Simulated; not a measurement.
System: the berkelium ion Bk⁺, configuration [Rn] 5f9 7s1 (high spin). It sits in a hard spherical wall of radius 20 bohr. Theory: scalar-relativistic Kohn-Sham, PBE, spin-polarised, spherical densities, finite nucleus (computed with the in-house radial solver).

```
Z 97
configuration [Rn] 5f9 7s1 6d0 7p0 6f0
relativity scalar-relativistic
functional pbe,pbe
spin polarised
nucleus finite rms 5.8153 fm
wall 20 bohr
c 137.035999084
```

Launched within a batch that task.json describes:
```bash
python run_ks.py task.json out
```

Wanted: the radial spin density.

The curve integrates to 6 unpaired electrons, held by 5f (+5) and 7s (+1). Its largest value, 4.94 electrons/bohr, lies near r = 0.91 bohr. Regions of the opposite sign are negligible.

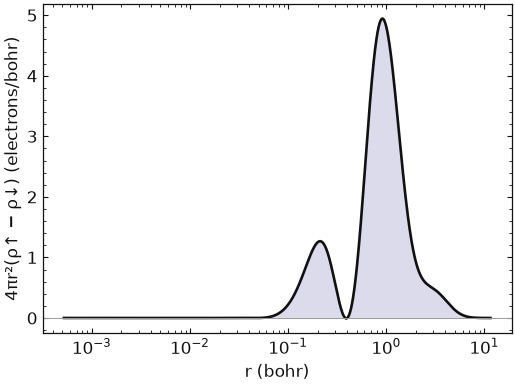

Run time: the run behind this took 0.35 s of wall time on one thread of AMD EPYC 7R43. The host was shared, so the time is rough.
